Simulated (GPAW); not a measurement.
# Work function of ZrGe2As4 monolayer at several levels

Wanted: work functions and dipole of ZrGe2As4 monolayer, with the cost of each level.

Main program and level: GPAW 26.7.0; GPAW, PAW setups; layer in a repeated cell with vacuum, relaxation of atoms and in-plane cell, in the first sound run; inputs show where later runs differ.

**1. Starting point**

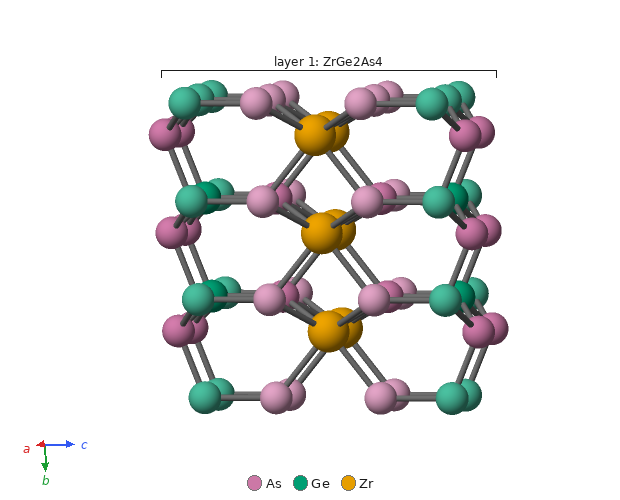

The cell as given, from the side, with the c axis across the page (arsenic pink, germanium teal, zirconium orange). 1×2×1 cells are drawn. Some periodic images of atoms are drawn too.

The cell holds 7 atoms: 4 As, 2 Ge and 1 Zr. Cell: a = 3.730 Å, b = 3.730 Å, c = 27.770 Å, α = 90.0°, β = 90.0°, γ = 120.0°. Vacuum lies along c.

**2. Relaxation**

The atoms are relaxed first, since the surface dipole, and with it the work function, follows the positions of the outer layers.

Input file run.py:

```python
import json
import numpy as np
from ase import Atoms
from ase.filters import FrechetCellFilter
from ase.optimize import BFGS
from gpaw import GPAW, PW

slab = Atoms(
    ['As', 'Ge', 'As', 'Zr', 'As', 'Ge', 'As'],
    positions=[
        [0.00000, 0.00000, 9.00000],
        [-0.00000, 2.15352, 9.86300],
        [-0.00000, 2.15352, 12.18300],
        [0.00000, 0.00000, 13.88517],
        [-0.00000, 2.15352, 15.58734],
        [-0.00000, 2.15352, 17.90734],
        [0.00000, 0.00000, 18.77034]],
    cell=[[3.73, 0.0, 0.0], [-1.865, 3.23027, 0.0], [0.0, 0.0, 27.7703]],
    pbc=[True, True, True])

slab.calc = GPAW(mode=PW(600), xc='PBE', kpts={'size': (9, 9, 1), 'gamma': True},
                 occupations={'name': 'fermi-dirac', 'width': 0.05}, nbands='200%',
                 convergence={'density': 1e-05}, maxiter=200,
                 symmetry={'tolerance': 1e-3}, txt='slab.txt')
result = {}
# The in-plane cell is free; stress needs a cell that repeats along all three vectors
path = []
opt = BFGS(FrechetCellFilter(slab, mask=[1, 1, 0, 0, 0, 1]), maxstep=0.2)
opt.attach(lambda: path.append((slab.get_potential_energy(), slab.positions.tolist(), slab.get_forces().tolist())))
result['relaxed'] = bool(opt.run(fmax=0.02, steps=45))
result['path'] = path
result['cell'] = slab.cell.tolist()
print('in-plane lattice', slab.cell.cellpar().round(4)[[0, 1, 5]])
energy = slab.get_potential_energy()
fermi = slab.calc.get_fermi_level()
v = slab.calc.get_electrostatic_potential().mean((0, 1)) - fermi
n = slab.calc.get_pseudo_density().mean((0, 1))
L = slab.cell[2, 2]
z = np.arange(len(v)) * L / len(v)
low, high = slab.positions[:, 2].min(), slab.positions[:, 2].max()
below, above = np.interp([low - 6.8, high + 6.8], z, v)
slopes = [np.interp(x, z, np.gradient(v, z)) for x in (low - 6.8, high + 6.8)]
eps = np.array([[slab.calc.get_eigenvalues(k, s) for k in range(len(slab.calc.get_ibz_k_points()))]
                for s in range(slab.calc.get_number_of_spins())]) - fermi
top, bottom = eps[eps < 0].max(), eps[eps > 0].min()
dipole = slab.get_dipole_moment()[2]
print(f'energy {energy:.4f} eV, Fermi level {fermi:.4f} eV, dipole {dipole:.5f} e A')
print(f'potential 6.8 A off the faces, from the Fermi level: lower {below:.4f} eV, upper {above:.4f} eV')
print(f'slope of the potential there: lower {slopes[0]:.5f}, upper {slopes[1]:.5f} eV/A')
print(f'nearest levels on the mesh: {top:.4f} and {bottom:.4f} eV')
print('magnetic moment', round(slab.get_magnetic_moment(), 3))
result.update(energy=energy, fermi=fermi, dipole=dipole, below=below, above=above, slopes=slopes, edges=[top, bottom],
              z=z.tolist(), v=v.tolist(), n=n.tolist(), positions=slab.positions.tolist(),
              forces=slab.get_forces(apply_constraint=False).tolist(), moments=slab.get_magnetic_moments().tolist())
json.dump(result, open('result.json', 'w'))
```

Run with:

```bash
> OMP_NUM_THREADS=1 OPENBLAS_NUM_THREADS=1 python run.py
```

The program printed:

```text
Step          Energy          fmax
BFGS:    0      -35.406268        3.015598
BFGS:    1      -35.851240        2.403149
BFGS:    2      -36.595511        0.772935
BFGS:    3      -36.618529        0.559843
BFGS:    4      -36.682731        0.474789
BFGS:    5      -36.705167        0.425627
BFGS:    6      -36.730342        0.388316
BFGS:    7      -36.741029        0.225617
BFGS:    8      -36.745157        0.051218
BFGS:    9      -36.745569        0.036438
BFGS:   10      -36.745636        0.029620
BFGS:   11      -36.745808        0.030417
BFGS:   12      -36.746106        0.033060
BFGS:   13      -36.746607        0.026846
BFGS:   14      -36.747017        0.014421
in-plane lattice [  3.8764   3.8764 120.    ]
energy -36.7431 eV, Fermi level -0.1978 eV, dipole 0.00254 e A
potential 6.8 A off the faces, from the Fermi level: lower 5.0814 eV, upper 5.0796 eV
slope of the potential there: lower 0.00033, upper 0.00061 eV/A
nearest levels on the mesh: -0.1875 and 0.0073 eV
magnetic moment 0.0
```

The job ended after 27 min (1 thread of Arm Neoverse V2, shared host; peak memory 0.65 GiB).

This step gave:

```yaml
dipole_along_the_normal: 0.002538 e·Å
levels_nearest_the_fermi_level_on_the_mesh: -0.1875, 0.007325 eV from the Fermi level
```

The electrostatic potential energy of an electron (without an applied field's), less the Fermi level, planar mean oscillates, so the rows of the table below give means over windows of 1.82 Å about each position, cut where the curve ends. Its maxima inside the range that stand out by 2 % of the span (Å: eV): 9.4: -8.54, 11.2: 2.70, 13.0: -4.59, 14.8: -4.59, 16.6: 2.70, 18.4: -8.55. Its minima: 8.9: -12.3, 9.8: -11.8, 12.3: -10.6, 13.9: -15.1, 15.4: -10.6, 18.0: -11.8, 18.9: -12.3.

Table of electrostatic potential energy of an electron (without an applied field's), less the Fermi level, planar mean by z; means over each step:

| z (Å) | electrostatic potential energy of an electron (without an applied field's), less the Fermi level, planar mean (eV) |
| --- | --- |
| 0.91 | 5.08 |
| 2.73 | 5.08 |
| 4.55 | 5.08 |
| 6.37 | 4.96 |
| 8.19 | -3.37 |
| 10.01 | -6.60 |
| 11.83 | -3.35 |
| 13.65 | -9.39 |
| 15.47 | -5.36 |
| 17.29 | -3.61 |
| 19.11 | -6.71 |
| 20.93 | 4.62 |
| 22.75 | 5.07 |
| 24.57 | 5.08 |
| 26.39 | 5.08 |

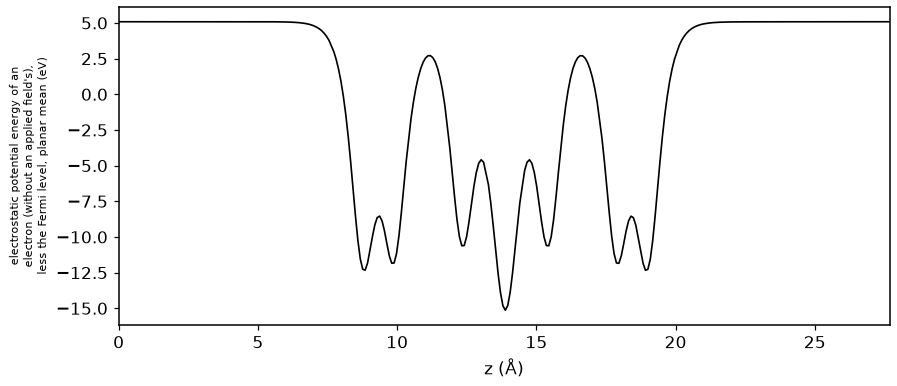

Electrostatic potential energy of an electron (without an applied field's), less the Fermi level, planar mean against z.

The pseudo valence density, planar mean oscillates, so the rows of the table below give means over windows of 2 Å about each position, cut where the curve ends. Its maxima inside the range that stand out by 2 % of the span (Å: e/Å³): 8.3: 0.230, 9.4: 0.389, 10.4: 0.198, 12.0: 0.223, 13.9: 0.832, 15.8: 0.223, 17.4: 0.198, 18.4: 0.389, 19.4: 0.230. Its minima: 8.7: 0.162, 9.9: 0.0631, 11.1: 0.105, 12.3: 0.154, 15.4: 0.154, 16.7: 0.105, 17.9: 0.0631, 19.1: 0.162.

Pseudo valence density, planar mean against z; means over each step:

| z (Å) | pseudo valence density, planar mean (e/Å³) |
| --- | --- |
| 4 | 8.7e-6 |
| 6 | 0.00225 |
| 8 | 0.130 |
| 10 | 0.205 |
| 12 | 0.196 |
| 14 | 0.506 |
| 16 | 0.173 |
| 18 | 0.217 |
| 20 | 0.107 |
| 22 | 0.00116 |
| 24 | 4.7e-6 |

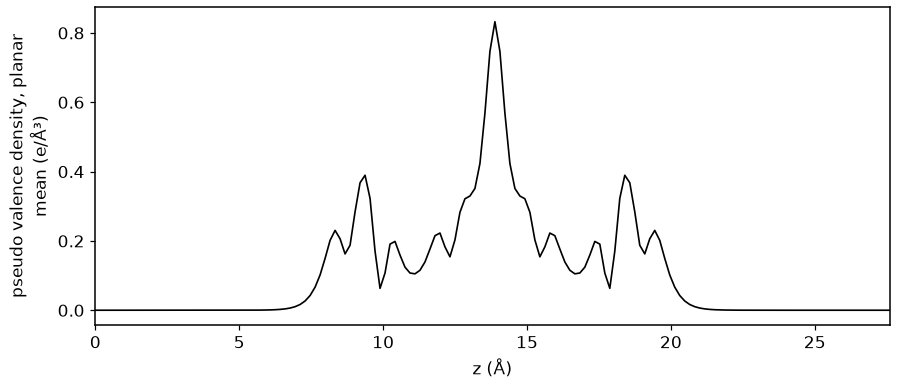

Pseudo valence density, planar mean against z.

The relaxation lowered the energy of the cell by 1.35 eV (energies extrapolated to zero smearing; the optimiser's log prints free energies). The largest force left on a free atom is 0.014 eV/Å.

**3. Plane waves, PBE**

The work function is the vacuum plateau of the electrostatic potential less the Fermi level; a dipole layer lets the two faces have plateaus of their own.

This step: GPAW, PAW setups; slab in vacuum (GPAW 26.7.0).

The cell differs from the one that the last finished run ended in (c 27.770 → 28.231 Å).

run.py: that of step 2 with these lines changed.

```diff
@@ -3,4 +3,2 @@
 from ase import Atoms
-from ase.filters import FrechetCellFilter
-from ase.optimize import BFGS
 from gpaw import GPAW, PW
@@ -10,25 +8,18 @@
     positions=[
-        [0.00000, 0.00000, 9.00000],
-        [-0.00000, 2.15352, 9.86300],
-        [-0.00000, 2.15352, 12.18300],
-        [0.00000, 0.00000, 13.88517],
-        [-0.00000, 2.15352, 15.58734],
-        [-0.00000, 2.15352, 17.90734],
-        [0.00000, 0.00000, 18.77034]],
-    cell=[[3.73, 0.0, 0.0], [-1.865, 3.23027, 0.0], [0.0, 0.0, 27.7703]],
-    pbc=[True, True, True])
+        [-0.00000, 0.00000, 9.00000],
+        [-0.00000, 2.23805, 10.11960],
+        [-0.00000, 2.23805, 12.57247],
+        [0.00000, -0.00000, 14.11531],
+        [-0.00000, 2.23805, 15.65816],
+        [-0.00000, 2.23805, 18.11102],
+        [0.00000, 0.00000, 19.23063]],
+    cell=[[3.87641, -0.0, 0.0], [-1.9382, 3.35706, 0.0], [0.0, 0.0, 28.2306]],
+    pbc=[True, True, False])
 
-slab.calc = GPAW(mode=PW(600), xc='PBE', kpts={'size': (9, 9, 1), 'gamma': True},
+slab.calc = GPAW(mode=PW(400), xc='PBE', kpts={'size': (9, 9, 1), 'gamma': True},
                  occupations={'name': 'fermi-dirac', 'width': 0.05}, nbands='200%',
                  convergence={'density': 1e-05}, maxiter=200,
+                 poissonsolver={'dipolelayer': 'xy'},
                  symmetry={'tolerance': 1e-3}, txt='slab.txt')
 result = {}
-# The in-plane cell is free; stress needs a cell that repeats along all three vectors
-path = []
-opt = BFGS(FrechetCellFilter(slab, mask=[1, 1, 0, 0, 0, 1]), maxstep=0.2)
-opt.attach(lambda: path.append((slab.get_potential_energy(), slab.positions.tolist(), slab.get_forces().tolist())))
-result['relaxed'] = bool(opt.run(fmax=0.02, steps=45))
-result['path'] = path
-result['cell'] = slab.cell.tolist()
-print('in-plane lattice', slab.cell.cellpar().round(4)[[0, 1, 5]])
 energy = slab.get_potential_energy()
```

The program printed:

```text
energy -36.6688 eV, Fermi level -0.2776 eV, dipole 0.00223 e A
potential 6.8 A off the faces, from the Fermi level: lower 5.0847 eV, upper 5.0764 eV
slope of the potential there: lower -0.00015, upper 0.00015 eV/A
nearest levels on the mesh: -0.1877 and 0.0071 eV
magnetic moment 0.0
```

The job ended after 70 s (1 thread; peak memory 0.28 GiB).

Numbers from this step:

* dipole along the normal: 0.002234 e·Å
* levels nearest the Fermi level on the mesh: -0.1877, 0.007070 eV from the Fermi level
* upper work function: 5.076 eV
* lower work function: 5.085 eV

The electrostatic potential energy of an electron (without an applied field's), less the Fermi level, planar mean oscillates, so the rows of the table below give means over windows of 1.78 Å about each position, cut where the curve ends. Its maxima inside the range that stand out by 2 % of the span (Å: eV): 9.6: -8.57, 11.4: 2.72, 13.3: -4.60, 15.0: -4.61, 16.8: 2.71, 18.6: -8.58. Its minima: 9.1: -12.3, 10.0: -11.8, 12.5: -10.6, 14.1: -15.1, 15.7: -10.6, 18.2: -11.9, 19.1: -12.3.

Electrostatic potential energy of an electron (without an applied field's), less the Fermi level, planar mean against z; means over each step:

| z (Å) | electrostatic potential energy of an electron (without an applied field's), less the Fermi level, planar mean (eV) |
| --- | --- |
| 0.89 | 5.08 |
| 2.67 | 5.08 |
| 4.45 | 5.08 |
| 6.23 | 5.04 |
| 8.01 | 0.396 |
| 9.79 | -9.63 |
| 11.57 | -0.658 |
| 13.35 | -9.21 |
| 15.13 | -8.24 |
| 16.91 | -0.245 |
| 18.69 | -10.2 |
| 20.47 | 2.36 |
| 22.25 | 5.05 |
| 24.03 | 5.08 |
| 25.81 | 5.08 |
| 27.59 | 5.08 |

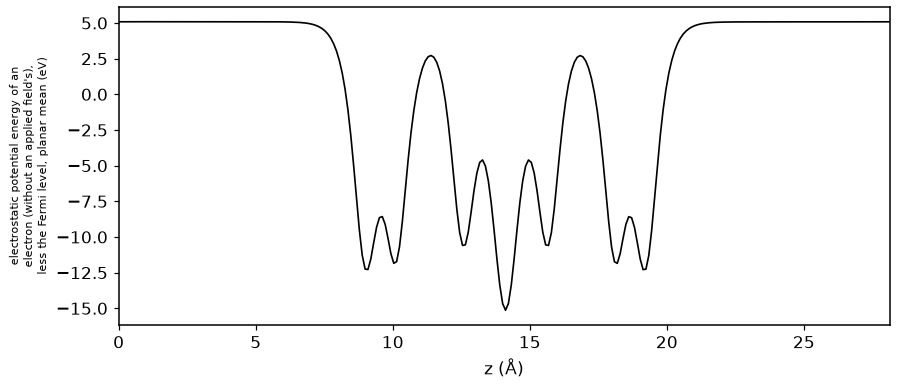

Electrostatic potential energy of an electron (without an applied field's), less the Fermi level, planar mean, plotted against z.

The pseudo valence density, planar mean oscillates, so the rows of the table below give means over windows of 2 Å about each position, cut where the curve ends. Its maxima inside the range that stand out by 2 % of the span (Å: e/Å³): 8.6: 0.230, 9.6: 0.387, 10.7: 0.195, 12.1: 0.225, 14.2: 0.799, 16.1: 0.225, 17.6: 0.195, 18.6: 0.387, 19.7: 0.230. Its minima: 9.0: 0.162, 10.2: 0.0825, 11.3: 0.104, 12.5: 0.154, 15.7: 0.154, 16.9: 0.104, 18.0: 0.0825, 19.2: 0.162.

The pseudo valence density, planar mean by z; means over each step:

| z (Å) | pseudo valence density, planar mean (e/Å³) |
| --- | --- |
| 4 | 4.6e-6 |
| 6 | 0.00121 |
| 8 | 0.106 |
| 10 | 0.216 |
| 12 | 0.173 |
| 14 | 0.506 |
| 16 | 0.197 |
| 18 | 0.204 |
| 20 | 0.131 |
| 22 | 0.00230 |
| 24 | 8.7e-6 |

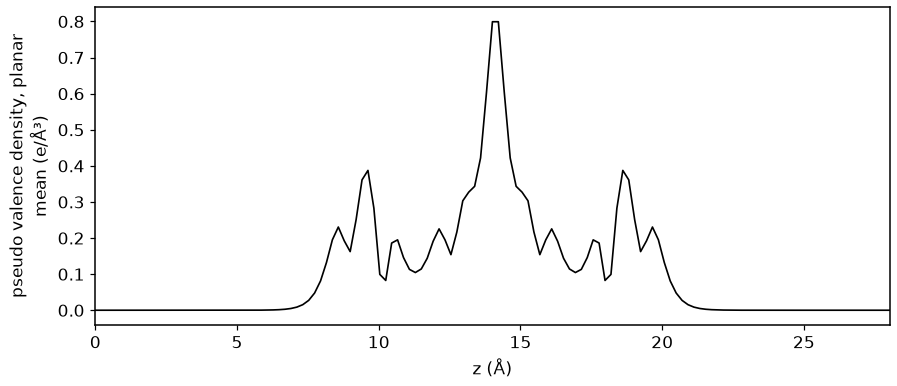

Pseudo valence density, planar mean against z.

The potential is flat to 1.5e-4 eV/Å where it is read, so the vacuum is wide enough.

**4. Self-consistent run: xc = "vdW-DF2"**

The same geometry under vdW-DF2, to see how far the functional moves the levels against the vacuum (the van der Waals functionals take revPBE setups).

run.py: that of step 3 with these lines changed.

```diff
@@ -18,3 +18,3 @@
 
-slab.calc = GPAW(mode=PW(400), xc='PBE', kpts={'size': (9, 9, 1), 'gamma': True},
+slab.calc = GPAW(mode=PW(400), xc='vdW-DF2', kpts={'size': (9, 9, 1), 'gamma': True},
                  occupations={'name': 'fermi-dirac', 'width': 0.05}, nbands='200%',
```

The program printed:

```text
energy -495.5754 eV, Fermi level -0.4014 eV, dipole 0.00223 e A
potential 6.8 A off the faces, from the Fermi level: lower 5.3992 eV, upper 5.3909 eV
slope of the potential there: lower -0.00068, upper 0.00068 eV/A
nearest levels on the mesh: -0.0665 and 0.1176 eV
magnetic moment 0.0
```

Wall time 2.3 min (1 thread); peak memory 0.5 GiB.

Numbers from this step:

```
dipole along the normal                    : 0.002229 e·Å
levels nearest the Fermi level on the mesh : -0.06650, 0.1176 eV from the Fermi level
upper work function                        : 5.391 eV
lower work function                        : 5.399 eV
```

The electrostatic potential energy of an electron (without an applied field's), less the Fermi level, planar mean oscillates, so the rows of the table below give means over windows of 1.78 Å about each position, cut where the curve ends. Its maxima inside the range that stand out by 2 % of the span (Å: eV): 9.6: -8.58, 11.4: 2.53, 13.3: -4.77, 15.0: -4.77, 16.8: 2.53, 18.6: -8.59. Its minima: 9.1: -12.3, 10.0: -11.9, 12.5: -10.7, 14.1: -15.5, 15.7: -10.7, 18.2: -11.9, 19.1: -12.3.

Electrostatic potential energy of an electron (without an applied field's), less the Fermi level, planar mean against z; means over each step:

| z (Å) | electrostatic potential energy of an electron (without an applied field's), less the Fermi level, planar mean (eV) |
| --- | --- |
| 0.89 | 5.40 |
| 2.67 | 5.40 |
| 4.45 | 5.40 |
| 6.23 | 5.33 |
| 8.01 | 0.496 |
| 9.79 | -9.67 |
| 11.57 | -0.800 |
| 13.35 | -9.41 |
| 15.13 | -8.40 |
| 16.91 | -0.389 |
| 18.69 | -10.3 |
| 20.47 | 2.50 |
| 22.25 | 5.35 |
| 24.03 | 5.39 |
| 25.81 | 5.39 |
| 27.59 | 5.39 |

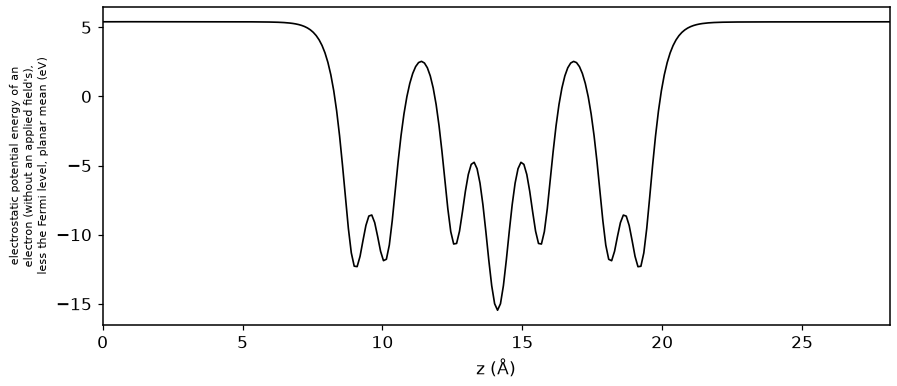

Electrostatic potential energy of an electron (without an applied field's), less the Fermi level, planar mean against z.

The pseudo valence density, planar mean oscillates, so the rows of the table below give means over windows of 2 Å about each position, cut where the curve ends. Its maxima inside the range that stand out by 2 % of the span (Å: e/Å³): 8.6: 0.229, 9.6: 0.389, 10.7: 0.195, 12.1: 0.227, 14.2: 0.794, 16.1: 0.227, 17.6: 0.195, 18.6: 0.389, 19.7: 0.229. Its minima: 9.0: 0.161, 10.2: 0.0828, 11.3: 0.102, 12.5: 0.155, 15.7: 0.155, 16.9: 0.102, 18.0: 0.0829, 19.2: 0.161.

Pseudo valence density, planar mean against z; means over each step:

| z (Å) | pseudo valence density, planar mean (e/Å³) |
| --- | --- |
| 4 | 1.4e-5 |
| 6 | 0.00144 |
| 8 | 0.106 |
| 10 | 0.217 |
| 12 | 0.173 |
| 14 | 0.505 |
| 16 | 0.197 |
| 18 | 0.205 |
| 20 | 0.130 |
| 22 | 0.00263 |
| 24 | 2.0e-5 |

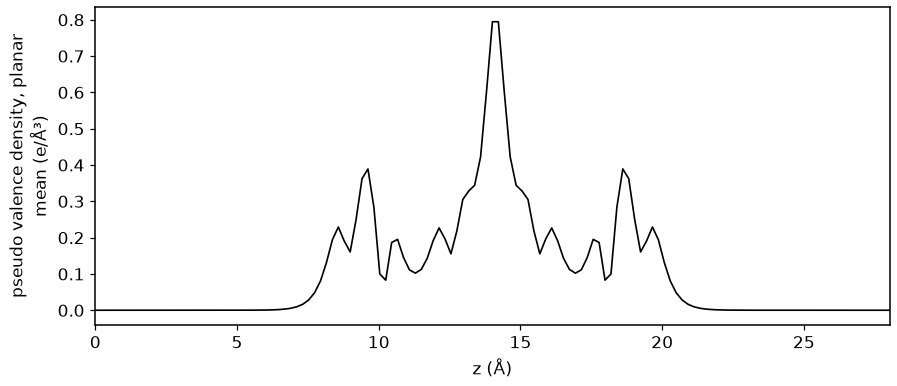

Pseudo valence density, planar mean against z.

Force by atom:

| atom | x (eV/Å) | y (eV/Å) | z (eV/Å) | size |
| --- | --- | --- | --- | --- |
| As1 | 0.000 | 0.000 | -0.530 | 0.530 |
| Ge2 | 0.000 | 0.000 | 0.005 | 0.005 |
| As3 | 0.000 | 0.000 | -0.152 | 0.152 |
| Zr4 | 0.000 | 0.000 | 0.000 | 0.000 |
| As5 | 0.000 | 0.000 | 0.152 | 0.152 |
| Ge6 | 0.000 | 0.000 | -0.005 | 0.005 |
| As7 | 0.000 | 0.000 | 0.530 | 0.530 |

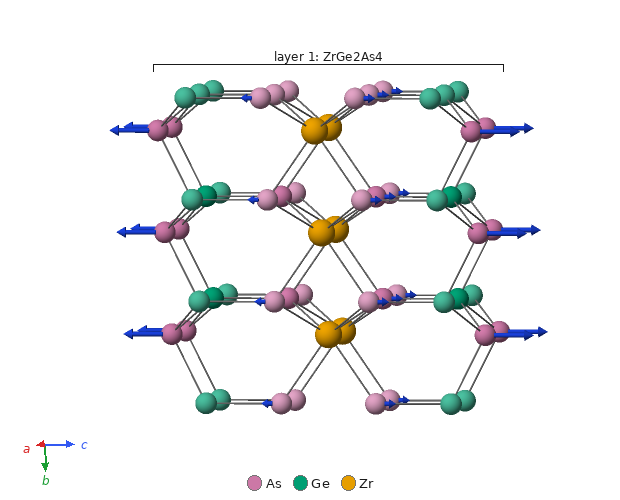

Force as arrows, the longest 0.530 eV/Å. 1×2×1 cells are drawn. Some periodic images of atoms are drawn too.

The upper face's work function is 5.391 eV, against 5.076 eV in the first plane-wave PBE run at this geometry.

**5. OptPBE vdW: xc = "optPBE-vdW"**

The same geometry under optPBE-vdW, to see how far the functional moves the levels against the vacuum (the van der Waals functionals take revPBE setups).

run.py: that of step 4 with these lines changed.

```diff
@@ -18,3 +18,3 @@
 
-slab.calc = GPAW(mode=PW(400), xc='vdW-DF2', kpts={'size': (9, 9, 1), 'gamma': True},
+slab.calc = GPAW(mode=PW(400), xc='optPBE-vdW', kpts={'size': (9, 9, 1), 'gamma': True},
                  occupations={'name': 'fermi-dirac', 'width': 0.05}, nbands='200%',
```

The program printed:

```text
energy -119.0332 eV, Fermi level -0.3836 eV, dipole 0.00223 e A
potential 6.8 A off the faces, from the Fermi level: lower 5.2780 eV, upper 5.2697 eV
slope of the potential there: lower -0.00015, upper 0.00015 eV/A
nearest levels on the mesh: -0.0299 and 0.0890 eV
magnetic moment 0.0
```

Elapsed: 86 s, on 1 thread; peak memory 0.5 GiB.

This step gave:

* dipole along the normal: 0.002228 e·Å
* levels nearest the Fermi level on the mesh: -0.02987, 0.08904 eV from the Fermi level
* upper work function: 5.270 eV
* lower work function: 5.278 eV

The upper face's work function is 5.270 eV, against 5.076 eV in the first plane-wave PBE run at this geometry.

(Part 1 of 2 ends here.)

[Logs are printed without paths, hosts, clocks, repeated set-up lines and the standing remarks that a program may print on its own settings, such as how far it seeks lower states.]

[Hosts, paths, dates, database ids (printed as entryN), source tags and the programs' standing remarks are cut or masked in the printed files.]
